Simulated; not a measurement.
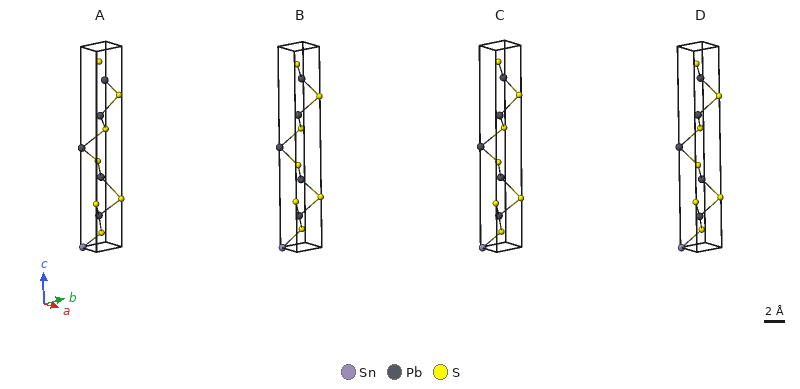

4 geometries from one relaxation of solid SnPb5S6 (a generated structure, set up in P1) (coarse preliminary run), in shuffled order. A ball-and-stick model of the cell of the calculation, seen slightly off an axis.

Method: DFT PBE, scalar-relativistic, plane waves, PAW. (plane-wave cutoff 420 eV; k-point mesh 6 × 6 × 1; occupations gaussian; smearing width 0.2 eV; no spin polarisation; cell and atoms relaxed; force threshold 0.025 eV/Å; at most 60 steps)

Question: Put them in the order of the run, from the start to the converged end.

Answer: A, C, B, D. They are steps 0, 1, 3, 8, at +228 meV per atom, +78.2 meV per atom, +4.5 meV per atom relative to the last. The energy falls by 228 meV per atom in 6 accepted moves (8 points after the start). Largest force component: 2.5 eV/Å at the start, 0.013 eV/Å at the end. The pressure goes from 3.29 to 0.07 GPa. The line search rejected the trial step at point 5 of the run. At 1 point the geometry stayed and the basis and grid were re-selected for the new cell (energy shift of less than 0.05 meV per atom at most each time). The atom that moves furthest relative to the cell is an S atom (0.46 Å along [1 2 −1]). Largest moves by element: S 0.46 Å, Pb 0.42 Å, Sn 0.32 Å. Cell: a 4.223 → 4.241 Å (+0.4 %), b 4.302 → 4.226 Å (−1.8 %), c 20.676 → 20.736 Å (+0.3 %), α 88.5° → 90.0°, β 90.0° → 90.2°, γ 120.3° → 119.9°. Volume −0.6 %. Near-neighbour distances that change, for instance: Pb–S 3.482 → 2.975 Å, Pb–S 2.560 → 3.033 Å, Pb–S 3.487 → 3.023 Å, Pb–S 2.490 → 2.909 Å. Bond angles that change, for instance: Pb–S–Pb 109.9° → 91.6°, S–Pb–S 109.9° → 91.6°, S–Sn–S 112.1° → 94.0°. The space group stays P1 (No. 1).

Cost: the PBE cell relaxation behind this (12 atoms in its input) took 3.9 min (wall time) on one thread of Intel Xeon 6975P-C (Granite Rapids), with a peak memory of 0.77 GiB. Command: `dft run input.yaml --threads 1 --pin off --max-ram 2560MiB --backend cpu --events-out ev --progress --plain --runs-dir out`. The host was shared, so the time is rough. The program was a development build.
